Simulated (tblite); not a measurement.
# C₄H₁₂BO₂ (charge −1): frequency calculation

The run: frequency calculation of C₄H₁₂BO₂, charge −1. Method and program: GFN2-xTB harmonic vibrations, gas phase (tblite 0.8.0).

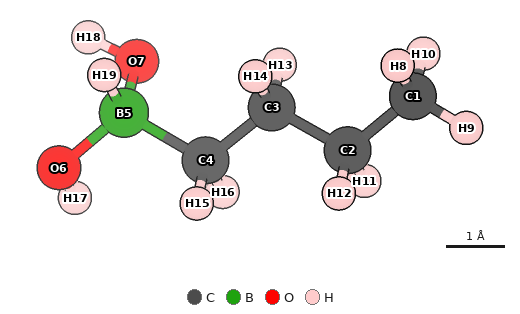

Fig. 1: The structure as given in the input (ball-and-stick view, seen at a tilt; atoms are numbered from 1 in the order of the input). Bond lengths as drawn: B–C 1.66 Å, B–H 1.23 Å, B–O 1.50 to 1.51 Å, C–C 1.52 to 1.53 Å, C–H 1.09 to 1.10 Å and H–O 0.96 Å.

Key numbers

| quantity | value |
| --- | --- |
| outcome | converged |
| total energy | −661.2604 eV |
| zero-point energy | 99.9480 kcal/mol |
| hardware | 1 CPU thread, shared host |
| wall time | 0.88 s |
| peak memory | 0.31 GiB |

Input
```
{"job": {"kind": "ir", "xc": "GFN2-xTB", "basis": "xTB"}, "charge": -1, "multiplicity": 1}
C      2.760320     0.708312     0.147140
C      1.647786    -0.333165     0.068535
C      0.253195     0.285494     0.193802
C     -0.872589    -0.736719     0.129840
B     -2.376139    -0.043178     0.257149
O     -3.445028    -1.098222     0.307404
O     -2.572851     0.828008    -0.956850
H      2.712713     1.242038     1.094987
H      3.745023     0.245182     0.063160
H      2.652719     1.435744    -0.655620
H      1.721940    -0.865362    -0.884575
H      1.786646    -1.069403     0.866539
H      0.100753     1.011232    -0.607274
H      0.183717     0.825647     1.142026
H     -0.734228    -1.471773     0.932194
H     -0.789908    -1.284868    -0.816636
H     -3.342006    -1.616327    -0.491112
H     -3.466076     1.164257    -0.895600
H     -2.490833     0.607846     1.290709
```

The first line tells a small driver script what to run in tblite; the rest is the geometry in Å.

Launch command:
```bash
OMP_NUM_THREADS=1 python <driver script> task.json out
```

Log
```
mode    cm-1     km/mol
  1      45.9      1.48
  2      80.1      0.02
  3     107.2      3.13
  4     121.2      1.57
  5     223.3      0.53
  6     238.8     85.19
  7     257.1     12.07
  8     268.9     33.78
  9     328.0     69.48
 10     378.9     11.01
 11     434.2     48.27
 12     469.5     10.42
 13     689.8     37.31
 14     764.9    160.70
 15     768.1     35.74
 16     805.1      6.27
 17     840.2    128.15
 18     892.9      3.56
 19     925.0     14.61
 20     982.2     43.49
 21    1013.9     71.36
 22    1052.1     46.53
 23    1070.3      1.62
 24    1093.6      0.42
 25    1108.4     22.45
 26    1126.2    158.16
 27    1147.8    384.49
 28    1220.8      4.59
 29    1234.1     14.75
 30    1275.8      1.54
 31    1285.1     13.84
 32    1309.0     18.68
 33    1349.3      1.91
 34    1402.9      0.11
 35    1503.8      0.61
 36    1505.5      1.01
 37    1510.1      0.08
 38    1516.2      0.05
 39    1518.7      8.94
 40    2105.7    524.60
 41    2894.8    151.35
 42    2919.1     98.08
 43    2931.6     40.68
 44    2950.0     81.24
 45    2953.9    129.16
 46    2977.3     81.16
 47    2982.1    116.83
 48    3013.6     87.35
 49    3021.4     53.46
 50    3641.7     18.80
 51    3659.1     20.03
ZPE 418.185  H(298)-E 446.777  G(298)-E 328.797 kJ/mol  S 395.71 J/(mol K)
```

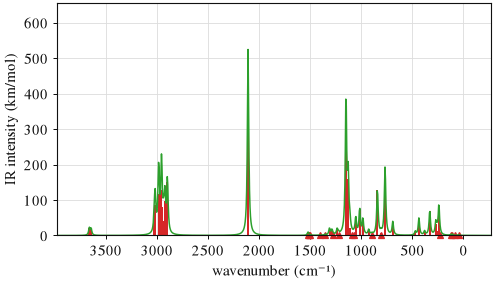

Fig. 2: Harmonic infrared spectrum, unscaled: sticks (degenerate modes added up, dark ones marked on the axis) with a Lorentzian envelope of 16 cm⁻¹ full width, scaled to the tallest stick. 51 modes from 46 to 3659 cm⁻¹, none imaginary. The strongest line is at 2106 cm⁻¹ (525 km/mol).

Hardware: one thread of Intel Xeon 6975P-C. The machine was shared with other jobs.
